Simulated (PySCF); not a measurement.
# GaH5OSi: NMR shifts at several levels of theory, part 2 of 2

PySCF 2.14.0. Atoms count from 0.

**10. Shielding tensors: LC-wPBE/pcSseg-2**

The job: settings as JSON, then the geometry in Å.

```
{"job": {"kind": "nmr", "xc": "LC-wPBE", "basis": "pcSseg-2", "pop": false}, "charge": 0, "multiplicity": 1}
Si     1.445705    -0.374086     0.324795
O     -0.002743    -0.400818    -0.470351
Ga    -1.580315     0.436857    -0.529703
H      2.565290    -0.487465    -0.658011
H      1.622419     0.899106     1.097444
H      1.535661    -1.518206     1.283983
H     -2.534002    -0.088932    -1.643497
H     -1.793092     1.571249     0.525473
```

Level: GIAO LC-wPBE/pcSseg-2 NMR shielding, non-relativistic, gas phase.

The log of the run:

```text
coarse grid: 31368 points
cycle   1  E = -2292.1446324077  dE = -6.520e-01  |g| = 1.420e+00  |ddm| = 1.972e+00
cycle   2  E = -2291.9892846142  dE =  1.553e-01  |g| = 1.832e+00  |ddm| = 9.617e-01
cycle   3  E = -2292.3382453104  dE = -3.490e-01  |g| = 9.848e-02  |ddm| = 5.863e-01
cycle   4  E = -2292.3399178417  dE = -1.673e-03  |g| = 4.496e-02  |ddm| = 7.526e-02
cycle   5  E = -2292.3401770617  dE = -2.592e-04  |g| = 1.438e-02  |ddm| = 2.173e-02
cycle   6  E = -2292.3402126500  dE = -3.559e-05  |g| = 2.804e-03  |ddm| = 1.177e-02
cycle   7  E = -2292.3402145312  dE = -1.881e-06  |g| = 4.302e-04  |ddm| = 3.219e-03
final grid: 63288 points
cycle   8  E = -2292.3402664951  dE = -1.695e-07  |g| = 3.425e-04  |ddm| = 9.568e-04
cycle   9  E = -2292.3402665070  dE = -1.185e-08  |g| = 4.194e-04  |ddm| = 3.670e-04
cycle  10  E = -2292.3402665246  dE = -1.764e-08  |g| = 4.976e-05  |ddm| = 1.200e-04
cycle  11  E = -2292.3402665264  dE = -1.804e-09  |g| = 2.341e-05  |ddm| = 9.896e-05
cycle  12  E = -2292.3402666685  dE = -1.421e-07  |g| = 1.012e-05  |ddm| = 3.030e-05
cycle  13  E = -2292.3402666686  dE = -1.091e-11  |g| = 2.276e-06  |ddm| = 5.889e-06
converged SCF energy = -2292.3402666686

GIAO shielding tensors (ppm)
atom      isotropic    diamagn.    paramagn.     s11        s22        s33       span
  0 Si     382.103     876.008    -493.905    333.058    341.145    472.104    139.046
  1 O      251.317     392.117    -140.800    124.324    244.422    385.204    260.880
  2 Ga    1332.945    2638.301   -1305.356   1152.742   1273.127   1572.964    420.222
  3 H       26.232      28.328      -2.096     23.321     24.417     30.959      7.638
  4 H       26.170      28.854      -2.684     23.172     24.680     30.659      7.488
  5 H       26.248      28.455      -2.207     23.323     24.371     31.050      7.728
  6 H       26.001      27.334      -1.332     20.495     20.526     36.984     16.489
  7 H       25.901      27.592      -1.691     20.519     20.783     36.401     15.882
```

Wall time 26 s (1 thread of Arm Neoverse V2, shared host); peak memory 0.87 GiB.

In short: δ Si0 -35.4, O1 81.3, Ga2 378, H6 5.37, H3 5.10 ppm (means over like atoms).

**11. Shielding tensors: PBE0/6-31G**

Settings changed since step 10:

```diff
@@ -1,2 +1,2 @@
-{"job": {"kind": "nmr", "xc": "LC-wPBE", "basis": "pcSseg-2", "pop": false}, "charge": 0, "multiplicity": 1}
+{"job": {"kind": "nmr", "xc": "PBE0", "basis": "6-31G", "pop": true}, "charge": 0, "multiplicity": 1}
 Si     1.445705    -0.374086     0.324795
```

Method: GIAO PBE0/6-31G NMR shielding, non-relativistic, gas phase.

The log of the run:

```text
coarse grid: 31368 points
cycle   1  E = -2291.5865301697  dE = -4.070e-01  |g| = 8.051e-01  |ddm| = 2.539e+00
cycle   2  E = -2290.8489876191  dE =  7.375e-01  |g| = 1.959e+00  |ddm| = 2.254e+00
cycle   3  E = -2291.7184271630  dE = -8.694e-01  |g| = 7.511e-02  |ddm| = 1.790e+00
cycle   4  E = -2291.7204106078  dE = -1.983e-03  |g| = 2.799e-02  |ddm| = 1.796e-01
cycle   5  E = -2291.7207073698  dE = -2.968e-04  |g| = 4.239e-03  |ddm| = 4.511e-02
cycle   6  E = -2291.7207097899  dE = -2.420e-06  |g| = 1.658e-03  |ddm| = 3.310e-03
final grid: 63288 points
cycle   7  E = -2291.7207112965  dE =  8.969e-08  |g| = 1.873e-03  |ddm| = 1.777e-03
cycle   8  E = -2291.7207108312  dE =  4.653e-07  |g| = 2.443e-03  |ddm| = 2.448e-03
cycle   9  E = -2291.7207116405  dE = -8.093e-07  |g| = 5.139e-04  |ddm| = 1.814e-03
cycle  10  E = -2291.7207116886  dE = -4.806e-08  |g| = 9.993e-06  |ddm| = 3.731e-04
cycle  11  E = -2291.7207116886  dE = -5.821e-11  |g| = 1.695e-06  |ddm| = 1.997e-05
converged SCF energy = -2291.7207116886

GIAO shielding tensors (ppm)
atom      isotropic    diamagn.    paramagn.     s11        s22        s33       span
  0 Si     450.893     878.213    -427.320    402.716    408.706    541.257    138.541
  1 O      242.576     397.744    -155.168     41.481    258.639    427.608    386.127
  2 Ga    1712.328    2633.491    -921.163   1615.503   1629.369   1892.112    276.609
  3 H       27.202      28.333      -1.131     23.181     25.424     33.003      9.822
  4 H       27.297      28.687      -1.391     23.360     25.827     32.702      9.342
  5 H       27.237      28.392      -1.154     23.179     25.442     33.090      9.911
  6 H       26.215      28.211      -1.996     20.360     20.945     37.338     16.978
  7 H       26.151      28.436      -2.285     20.510     21.198     36.745     16.236
```

It took 3.8 s on 1 thread of Arm Neoverse V2, shared host; peak memory 0.47 GiB.

Key values: δ Si0 -6.1, O1 75.9, Ga2 330, H6 6.43, H3 5.37 ppm (means over like atoms).

**12. Comparing the runs: NMR shifts**

Shifts (ppm), means over like atoms, with basis size and wall time:

| run | H6 | H3 | Si0 | O1 | Ga2 | functions | time |
| --- | --- | --- | --- | --- | --- | --- | --- |
| PBE0/pcSseg-2 | 5.57 | 5.26 | -38.4 | 102.9 | 366 | 212 | 15 s |
| mPW1PW91/pcSseg-2 | 5.56 | 5.22 | -39.1 | 101.5 | 361 | 212 | 15 s |
| WP04/pcSseg-2 | 4.88 | 4.45 | -49.4 | 88.0 | 275 | 212 | 16 s |
| B97-2/pcSseg-2 | 5.50 | 5.15 | -40.6 | 99.2 | 349 | 212 | 15 s |
| BHandHLYP/pcSseg-2 | 5.28 | 4.94 | -44.7 | 87.0 | 332 | 212 | 15 s |
| CAM-B3LYP/pcSseg-2 | 5.56 | 5.17 | -43.3 | 106.4 | 385 | 212 | 21 s |
| wB97X-D/pcSseg-2 | 5.55 | 5.19 | -40.1 | 100.6 | 378 | 212 | 21 s |
| LC-wPBE/pcSseg-2 | 5.37 | 5.10 | -35.4 | 81.3 | 378 | 212 | 26 s |
| PBE0/6-31G | 6.43 | 5.37 | -6.1 | 75.9 | 330 | 59 | 3.8 s |

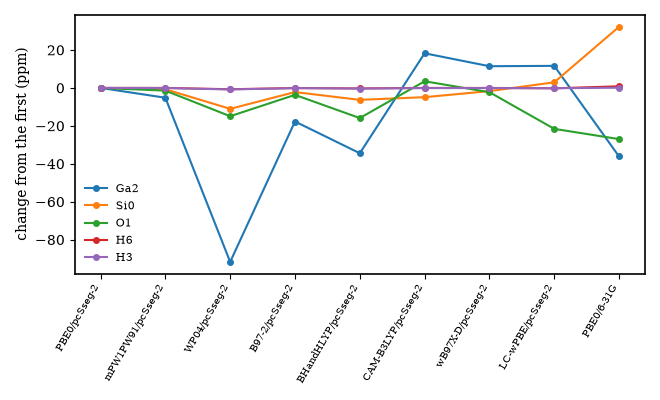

How the tabulated atoms move from run to run.

**13. Summary of results**

This closing draws on all 2 parts.

| quantity | value |
| --- | --- |
| point group | C1 |
| rotational constants (main isotopes) | 36.21, 2.03, 1.97 GHz |
| ¹H shifts against TMS (PBE0/pcSseg-2, means over atoms taken as alike) | 5.57, 5.26 ppm |
| ²⁹Si shifts against TMS (PBE0/pcSseg-2) | -38.4 ppm |
| ¹⁷O shifts against H2O (PBE0/pcSseg-2) | 102.9 ppm |
| ⁷¹Ga shifts against GaH4- (PBE0/pcSseg-2) | 366 ppm |
| range of the shift of Ga2 | 275 to 385 ppm |

Single values in the summary come from the first run of each kind that ended normally (PBE0/pcSseg-2), which need not be the best level. The optimisation took 12 steps and gained 0.188 eV; among the close pairs (by a distance rule), Si0–H5 changed most, from 1.437 to 1.496 Å. At PBE0/pcSseg-2: Shielding is most anisotropic at Ga2 (span 391 ppm, paramagnetic term -1287 ppm). In ppm, Ga2 moves most: its shift spreads over 110 ppm, from 275 (WP04/pcSseg-2) to 385 (CAM-B3LYP/pcSseg-2). Part of that comes from the computed reference. Spin-orbit coupling is left out, which matters for shieldings and couplings at and beside the heavy atoms.
